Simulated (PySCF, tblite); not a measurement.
# C5H12AlAsO: geometry, infrared bands and NMR shifts

What infrared bands and NMR shifts should C5H12AlAsO (`C=[C](C)[Al]([O]C)[AsH]C`) show?

The runs use tblite 0.8.0 and PySCF 2.14.0, with density-fitted response routines of our own; the level of theory stands in each step. All values are computed, except where a source is named. Atoms count from 0, in the outputs and in this text.

## (1) The molecule as given

20 atoms, charge 0, multiplicity 1; geometry from: force field or distance geometry start.

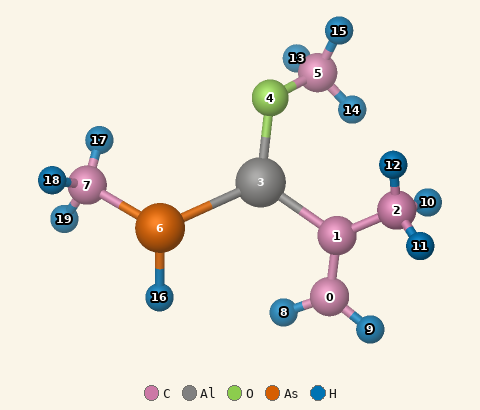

The starting geometry (carbon pink, aluminium grey, oxygen green, arsenic orange, hydrogen blue), atoms numbered.

## (2) Optimising the geometry with GFN2-xTB

The job: settings as JSON, then the geometry in Å.

```
{"job": {"kind": "relax", "xc": "GFN2-xTB", "basis": "xTB"}, "charge": 0, "multiplicity": 1}
C     -1.560700    -2.030900     0.270200
C     -1.518000    -0.794500    -0.291400
C     -2.672700    -0.171600    -0.932900
Al     0.239200     0.126300    -0.173100
O      0.300900     1.880800    -0.637300
C     -0.661700     2.662200    -0.003500
As     2.253600    -1.219800    -0.615000
C      3.873200    -0.404500     0.171700
H     -0.660500    -2.432800     0.738300
H     -2.512200    -2.608700     0.253600
H     -3.346400     0.213600    -0.114900
H     -3.241900    -0.953900    -1.485400
H     -2.438300     0.683500    -1.561000
H     -0.229400     3.051900     0.944600
H     -1.509000     2.021100     0.254000
H     -0.963400     3.526000    -0.632100
H      2.032400    -2.582000     0.130100
H      3.730100     0.633200     0.440900
H      4.664400    -0.529200    -0.606800
H      4.215200    -1.060100     1.027500
```

On the command line:

```console
$ OMP_NUM_THREADS=1 python probes_run.py task.json out
```

One launch serves the whole session: the jobs run in the order shown.

What it wrote:

```text
step      E/eV     max force
  0    -660.55411    2.164
  1    -660.82527    1.356
  2    -660.95832    0.813
  3    -661.05632    1.084
  4    -661.16800    1.116
  5    -661.23946    0.881
  6    -661.30403    0.803
  7    -661.38123    0.619
  8    -661.43865    0.637
  9    -661.48189    0.512
 10    -661.51291    0.426
 11    -661.54164    0.437
 12    -661.56928    0.357
 13    -661.58986    0.291
 14    -661.60475    0.315
 15    -661.62214    0.388
 16    -661.64125    0.404
 17    -661.65876    0.341
 18    -661.67427    0.310
 19    -661.68893    0.299
 20    -661.70317    0.292
 21    -661.71686    0.318
 22    -661.72841    0.264
 23    -661.73683    0.200
 24    -661.74262    0.172
 25    -661.74667    0.159
 26    -661.75012    0.133
 27    -661.75477    0.166
 28    -661.75908    0.163
 29    -661.76350    0.183
 30    -661.76754    0.186
 31    -661.77199    0.166
 32    -661.77683    0.151
 33    -661.78169    0.182
 34    -661.78679    0.217
 35    -661.79236    0.213
 36    -661.79816    0.181
 37    -661.80393    0.153
 38    -661.80885    0.204
 39    -661.81290    0.222
 40    -661.81745    0.186
 41    -661.82309    0.190
 42    -661.82879    0.178
 43    -661.83348    0.173
 44    -661.83756    0.189
 45    -661.84209    0.142
 46    -661.85144    0.224
 47    -661.85842    0.214
 48    -661.86617    0.221
 49    -661.87250    0.200
 50    -661.87986    0.228
 51    -661.88779    0.250
 52    -661.89597    0.198
 53    -661.90309    0.154
 54    -661.90878    0.194
 55    -661.91352    0.280
 56    -661.92017    0.219
 57    -661.92892    0.143
 58    -661.93390    0.149
 59    -661.93763    0.163
 60    -661.94310    0.165
 61    -661.94882    0.175
 62    -661.95557    0.152
 63    -661.96243    0.170
 64    -661.96756    0.154
 65    -661.97192    0.138
 66    -661.97557    0.225
 67    -661.97909    0.164
 68    -661.98355    0.171
 69    -661.99273    0.232
 70    -662.00000    0.245
 71    -662.01033    0.242
 72    -662.02005    0.261
 73    -662.02642    0.248
 74    -662.03535    0.195
 75    -662.03958    0.153
 76    -662.04353    0.150
 77    -662.04657    0.116
 78    -662.04954    0.105
 79    -662.05119    0.087
 80    -662.05218    0.079
 81    -662.05313    0.078
 82    -662.05452    0.090
 83    -662.05621    0.100
 84    -662.05846    0.120
 85    -662.06167    0.154
 86    -662.06653    0.194
 87    -662.07278    0.186
 88    -662.07862    0.171
 89    -662.08239    0.130
 90    -662.08412    0.122
 91    -662.08524    0.085
 92    -662.08630    0.074
 93    -662.08743    0.084
 94    -662.08815    0.072
 95    -662.08896    0.076
 96    -662.08991    0.083
 97    -662.09095    0.065
 98    -662.09177    0.054
 99    -662.09223    0.045
100    -662.09249    0.035
101    -662.09271    0.030
102    -662.09296    0.034
103    -662.09319    0.032
104    -662.09340    0.030
105    -662.09362    0.038
106    -662.09392    0.045
107    -662.09438    0.049
108    -662.09495    0.041
109    -662.09549    0.043
110    -662.09591    0.040
111    -662.09627    0.047
112    -662.09672    0.047
113    -662.09733    0.051
114    -662.09799    0.046
115    -662.09848    0.038
116    -662.09875    0.032
117    -662.09891    0.028
118    -662.09906    0.026
119    -662.09923    0.026
120    -662.09942    0.030
121    -662.09961    0.030
122    -662.09981    0.031
123    -662.10002    0.029
124    -662.10023    0.038
125    -662.10043    0.041
126    -662.10064    0.033
127    -662.10078    0.025
128    -662.10086    0.016
129    -662.10091    0.018
130    -662.10094    0.016
131    -662.10098    0.012
132    -662.10101    0.012
133    -662.10104    0.011
134    -662.10106    0.010
135    -662.10107    0.009
```

Along the way: (not every step is listed)

```
step  energy from step 0 (eV)  largest force (eV/Å)
   0                   0.0000                2.1640
   1                  -0.2712                1.3563
   2                  -0.4042                0.8128
   3                  -0.5022                1.0837
   4                  -0.6139                1.1162
   5                  -0.6853                0.8810
   6                  -0.7499                0.8028
   7                  -0.8271                0.6191
   8                  -0.8845                0.6371
  20                  -1.1491                0.2916
  32                  -1.2227                0.1509
  44                  -1.2835                0.1890
  56                  -1.3661                0.2191
  68                  -1.4294                0.1706
  80                  -1.4981                0.0794
  92                  -1.5322                0.0739
 104                  -1.5393                0.0305
 116                  -1.5446                0.0320
 128                  -1.5467                0.0156
 130                  -1.5468                0.0163
 131                  -1.5469                0.0124
 132                  -1.5469                0.0121
 133                  -1.5469                0.0110
 134                  -1.5469                0.0100
 135                  -1.5470                0.0088
```

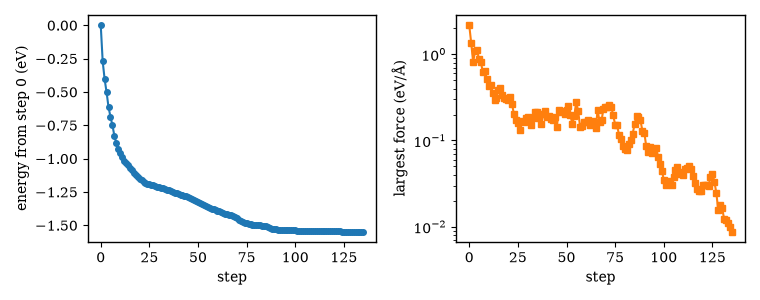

Energy and force, step by step.

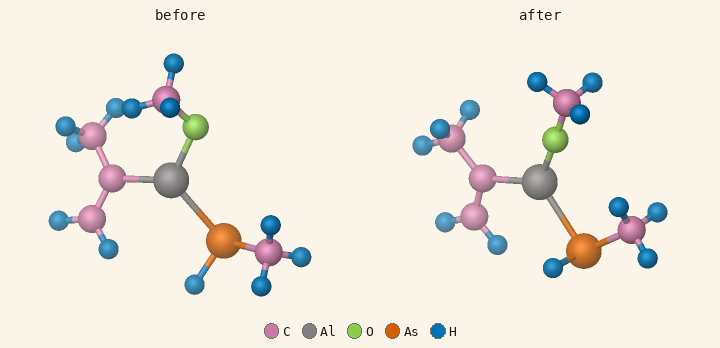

The geometry before (left) and after (right).

Close pairs (by a distance rule), those that changed most:

| bond | before (Å) | after (Å) | change (Å) |
| --- | --- | --- | --- |
| Al3–O4 | 1.816 | 1.658 | -0.158 |
| As6–H16 | 1.568 | 1.524 | -0.044 |
| C1–C2 | 1.460 | 1.502 | +0.042 |
| C7–H19 | 1.131 | 1.090 | -0.041 |
| C2–H10 | 1.128 | 1.090 | -0.037 |
| C0–H9 | 1.113 | 1.083 | -0.030 |
| Al3–As6 | 2.463 | 2.435 | -0.028 |
| C0–C1 | 1.359 | 1.331 | -0.027 |

The end geometry stands in the next job.

## (3) Vibrational analysis with GFN2-xTB

The job: settings as JSON, then the geometry in Å.

```
{"job": {"kind": "ir", "xc": "GFN2-xTB", "basis": "xTB"}, "charge": 0, "multiplicity": 1}
C     -1.517714    -2.465719    -0.500130
C     -1.652498    -1.141294    -0.497604
C     -2.992705    -0.485053    -0.672134
Al     0.107506    -0.215938    -0.231733
O      0.177179     1.433754    -0.086139
C      0.170264     2.827195     0.020202
As     2.117837    -1.579166    -0.060164
C      3.355056    -0.041242     0.173791
H     -0.531952    -2.913421    -0.373754
H     -2.335867    -3.164421    -0.624136
H     -3.206075     0.155239     0.184046
H     -3.794689    -1.217179    -0.776266
H     -2.978398     0.151859    -1.556792
H      0.866240     3.149320     0.799878
H     -0.831970     3.179516     0.274157
H      0.471052     3.275156    -0.930079
H      1.766940    -1.688193     1.418996
H      2.886639     0.790682     0.696529
H      3.675234     0.307015    -0.807985
H      4.242773    -0.347431     0.726890
```

What it wrote:

```text
mode    cm-1     km/mol
  1      -3.6      0.04
  2      34.4      0.87
  3      48.2      0.11
  4      68.0      0.27
  5      77.1      0.06
  6      80.2      0.16
  7     100.2      0.02
  8     119.4      0.12
  9     157.6      0.70
 10     174.8      5.03
 11     201.6      8.66
 12     220.9      1.23
 13     262.7      2.26
 14     289.4     29.05
 15     376.8     50.86
 16     502.4     10.62
 17     548.7     20.62
 18     556.3     91.66
 19     644.4      1.91
 20     671.5      4.24
 21     674.6     54.25
 22     812.4     20.26
 23     883.3     56.91
 24     890.8     45.90
 25     941.7      7.00
 26     993.7     17.24
 27    1026.4      3.01
 28    1140.8      0.61
 29    1143.3      0.95
 30    1184.2     23.23
 31    1198.0    254.92
 32    1308.7      6.50
 33    1385.2      0.18
 34    1401.8      3.04
 35    1418.5      0.16
 36    1457.7      1.24
 37    1464.8      1.83
 38    1471.4      4.02
 39    1481.8      3.84
 40    1483.7      3.15
 41    1486.2      3.19
 42    1642.6      0.60
 43    1755.6    669.85
 44    2931.6     74.04
 45    2945.7     41.21
 46    2955.5     35.81
 47    2968.8     50.31
 48    2979.6     41.70
 49    2983.9     64.41
 50    2986.8     37.45
 51    2988.2     28.50
 52    2989.2     12.65
 53    3002.1     18.19
 54    3024.4    106.43
```

The strongest bands and the atoms that carry them (share of the mass-weighted mode):

```csv
cm⁻¹,km/mol,atoms
556,91.7,"Al3 28 %, C1 17 %, C7 13 %, C2 11 %"
675,54.2,"Al3 52 %, C5 28 %"
883,56.9,"H18 27 %, H16 26 %, C7 14 %, H19 11 %"
1198,254.9,"O4 52 %, C5 29 %"
1756,669.9,H16 99 %
2932,74.0,H8 93 %
2984,64.4,H11 92 %
3024,106.4,H9 92 %
```

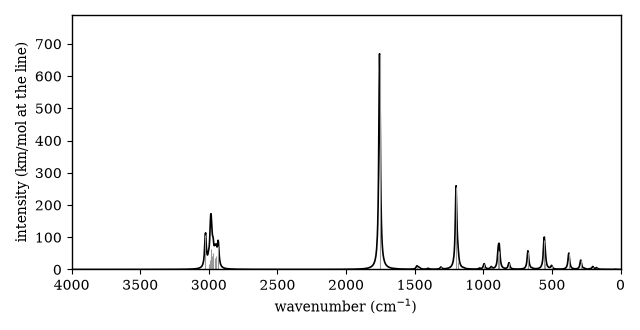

The infrared spectrum from these modes, unscaled. Lines are broadened to a width of 14 cm⁻¹ (Lorentzian).

## (4) Shielding tensors: PBE0/pcSseg-1

The job, as its differences from that of step 3:

```diff
@@ -1,2 +1,2 @@
-{"job": {"kind": "ir", "xc": "GFN2-xTB", "basis": "xTB"}, "charge": 0, "multiplicity": 1}
+{"job": {"kind": "nmr", "xc": "PBE0", "basis": "pcSseg-1"}, "charge": 0, "multiplicity": 1}
 C     -1.517714    -2.465719    -0.500130
```

Level: GIAO PBE0/pcSseg-1 NMR shielding, non-relativistic, gas phase.

What it wrote:

```text
coarse grid: 74432 points
cycle   1  E = -2750.1772330652  dE = -2.538e-01  |g| = 1.051e+00  |ddm| = 3.998e+00
cycle   2  E = -2749.9062985229  dE =  2.709e-01  |g| = 1.492e+00  |ddm| = 1.700e+00
cycle   3  E = -2750.3107697705  dE = -4.045e-01  |g| = 3.084e-01  |ddm| = 1.346e+00
cycle   4  E = -2750.3274758544  dE = -1.671e-02  |g| = 7.096e-02  |ddm| = 2.548e-01
cycle   5  E = -2750.3284522782  dE = -9.764e-04  |g| = 2.213e-02  |ddm| = 7.758e-02
cycle   6  E = -2750.3285878982  dE = -1.356e-04  |g| = 4.129e-03  |ddm| = 2.765e-02
cycle   7  E = -2750.3285917585  dE = -3.860e-06  |g| = 2.057e-03  |ddm| = 5.405e-03
final grid: 156680 points
cycle   8  E = -2750.3286120234  dE =  1.432e-06  |g| = 3.124e-03  |ddm| = 4.510e-03
cycle   9  E = -2750.3286076526  dE =  4.371e-06  |g| = 5.132e-03  |ddm| = 6.925e-03
cycle  10  E = -2750.3286145562  dE = -6.904e-06  |g| = 4.649e-04  |ddm| = 4.390e-03
cycle  11  E = -2750.3286146114  dE = -5.517e-08  |g| = 3.526e-05  |ddm| = 3.870e-04
cycle  12  E = -2750.3286146117  dE = -3.633e-10  |g| = 6.326e-06  |ddm| = 4.070e-05
converged SCF energy = -2750.3286146117

GIAO shielding tensors (ppm)
atom      isotropic    diamagn.    paramagn.     s11        s22        s33       span
  0 C       43.369     254.842    -211.473    -79.665     62.606    147.165    226.830
  1 C       20.881     262.490    -241.609    -83.101    -23.644    169.389    252.489
  2 C      158.576     246.318     -87.742    143.973    146.793    184.962     40.989
  3 Al     397.613     800.938    -403.325    333.865    371.761    487.214    153.349
  4 O      278.210     405.082    -126.872    221.586    258.736    354.307    132.720
  5 C      128.646     240.407    -111.761    100.455    101.563    183.919     83.464
  6 As    1882.202    2881.613    -999.412   1686.817   1792.528   2167.260    480.442
  7 C      191.303     247.593     -56.291    182.423    192.370    199.116     16.693
  8 H       26.128      33.568      -7.440     22.771     25.389     30.225      7.454
  9 H       25.233      30.478      -5.245     22.614     25.103     27.980      5.366
 10 H       29.523      30.277      -0.754     25.431     28.932     34.207      8.776
 11 H       29.842      28.427       1.415     26.297     28.290     34.939      8.642
 12 H       29.536      29.693      -0.156     25.582     28.702     34.325      8.743
 13 H       27.181      28.461      -1.280     22.473     25.324     33.748     11.275
 14 H       27.122      28.803      -1.681     22.316     25.152     33.898     11.582
 15 H       27.218      28.276      -1.058     23.060     24.557     34.038     10.978
 16 H       29.604      32.407      -2.803     22.870     25.862     40.080     17.210
 17 H       29.989      31.981      -1.992     22.293     29.660     38.014     15.721
 18 H       31.358      30.010       1.348     26.369     27.674     40.031     13.662
 19 H       30.856      27.999       2.857     24.290     27.833     40.444     16.154
```

Wall time 94 s (1 thread of Arm Neoverse N1, shared host); peak memory 0.96 GiB.

The references, computed at this level on geometries of the same kind, shield at (ppm): 1H TMS 31.72, 13C TMS 186.9, 17O H2O 336.1, 27Al AlH4- 490.0, 75As AsH3 1989. Their shielding less the atom's gives the shift. The references are single molecules in the gas phase, so shifts against H2O, NH3, PH3, H3PO4 or CFCl3 are not on the usual liquid scales and can be off by tens of ppm. Shifts against hydride references such as AlH4− lie on their own scale. Atoms listed in one row are averaged.

| atoms | environment | σ (ppm) | δ (ppm) |
| --- | --- | --- | --- |
| C1 | fully substituted alkene carbon | 20.9 | 166.0 |
| C0 | terminal =CH2 carbon | 43.4 | 143.6 |
| C5 | methyl carbon bonded to O | 128.6 | 58.3 |
| C2 | allylic methyl carbon | 158.6 | 28.3 |
| C7 | methyl carbon bonded to As | 191.3 | -4.4 |
| H9 | hydrogen on a terminal =CH2 carbon | 25.23 | 6.48 |
| H8 | hydrogen on a terminal =CH2 carbon | 26.13 | 5.59 |
| H13, H14, H15 | hydrogen on a methyl carbon bonded to O | 27.17 | 4.54 |
| H16 | hydrogen on an arsenic bonded to C, Al | 29.60 | 2.11 |
| H10, H11, H12 | hydrogen on an allylic methyl carbon | 29.63 | 2.08 |
| H17, H18, H19 | hydrogen on a methyl carbon bonded to As | 30.73 | 0.98 |
| Al3 | aluminium bonded to C, As, O | 397.6 | 92.4 |
| O4 | oxygen bonded to C, Al | 278.2 | 57.9 |
| As6 | arsenic bonded to C, Al, H | 1882 | 106 |

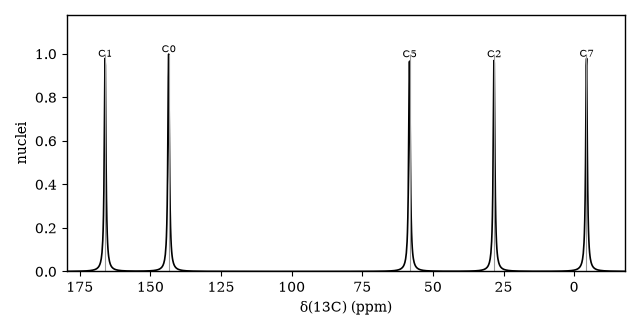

13C lines at the computed shifts, without couplings. Lines are broadened to a width of 0.68 ppm (Lorentzian).

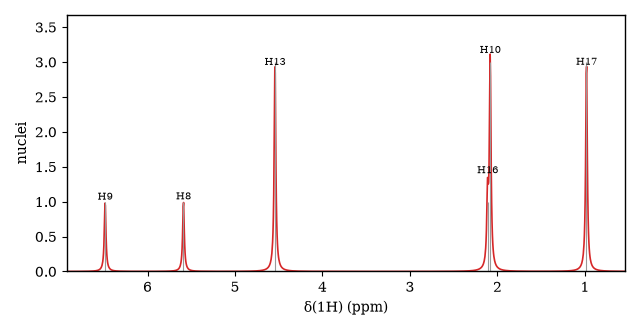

1H lines at the computed shifts, without couplings. Lines are broadened to a width of 0.02 ppm (Lorentzian).

Charges from the same density, by scheme (e):

| atoms | Mulliken | IAO | Hirshfeld | ESP fit |
| --- | --- | --- | --- | --- |
| C0 | -0.12 | -0.29 | -0.11 | -0.50 |
| C1 | -0.63 | -0.30 | -0.14 | -0.06 |
| C2 | -0.17 | -0.41 | -0.12 | -0.36 |
| Al3 | 1.11 | 0.89 | 0.49 | 0.69 |
| O4 | -0.77 | -0.64 | -0.30 | -0.27 |
| C5 | 0.03 | -0.18 | -0.03 | -0.42 |
| As6 | -0.38 | -0.02 | 0.00 | -0.36 |
| C7 | -0.42 | -0.59 | -0.17 | 0.05 |

Mulliken charges:

C0 -0.12; C1 -0.63; C2 -0.17; Al3 1.11; O4 -0.77; C5 0.03; As6 -0.38; C7 -0.42; H8 0.13; H9 0.10; H10 0.12; H11 0.10; H12 0.12; H13 0.10; H14 0.10; H15 0.10; H16 0.06; H17 0.14; H18 0.14; H19 0.14

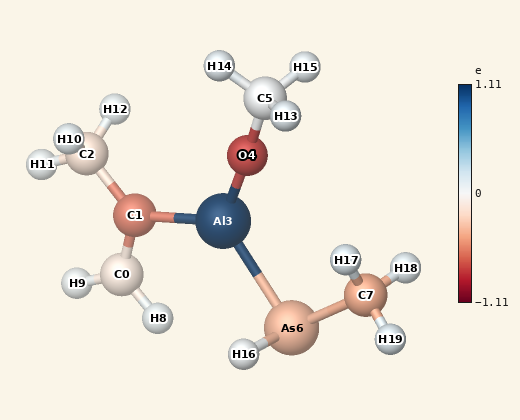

Mulliken charges, as colours on the atoms.

Mayer bond orders: C0–C1 1.92, C1–C2 1.04, C1–Al3 0.79, Al3–O4 0.93, O4–C5 0.89, Al3–As6 0.85, As6–C7 1.03.

## (5) Results

| quantity | value |
| --- | --- |
| strongest single infrared mode (GFN2-xTB) | 1756 cm⁻¹, 670 km/mol |
| zero-point energy (GFN2-xTB) | 95.1 kcal/mol |
| 13C shifts against TMS (PBE0/pcSseg-1) | 166.0, 143.6, 58.3, 28.3, -4.4 ppm |
| 1H shifts against TMS (PBE0/pcSseg-1, means over atoms taken as alike) | 6.48, 5.59, 4.54, 2.11, 2.08, 0.98 ppm |
| 27Al shifts against AlH4- (PBE0/pcSseg-1) | 92.4 ppm |
| 17O shifts against H2O (PBE0/pcSseg-1) | 57.9 ppm |
| 75As shifts against AsH3 (PBE0/pcSseg-1) | 106 ppm |

**Reading.** Over 135 steps the energy fell by 1.547 eV; of the close pairs, Al3–O4 changed most, 1.816 to 1.658 Å. The lowest mode is slightly imaginary (4i cm⁻¹), a soft motion within the noise of the Hessian, so the minimum is not strictly shown. The strongest single mode, at 1756 cm⁻¹, moves mainly H16. GFN2-xTB is a fitted tight-binding method: band positions and strengths are rough. Its intensities can rank the bands wrongly. At PBE0/pcSseg-1: Shielding is most anisotropic at As6 (span 480 ppm, paramagnetic term -999 ppm). Spin-orbit coupling is left out, which matters for shieldings and couplings at and beside the heavy atoms.
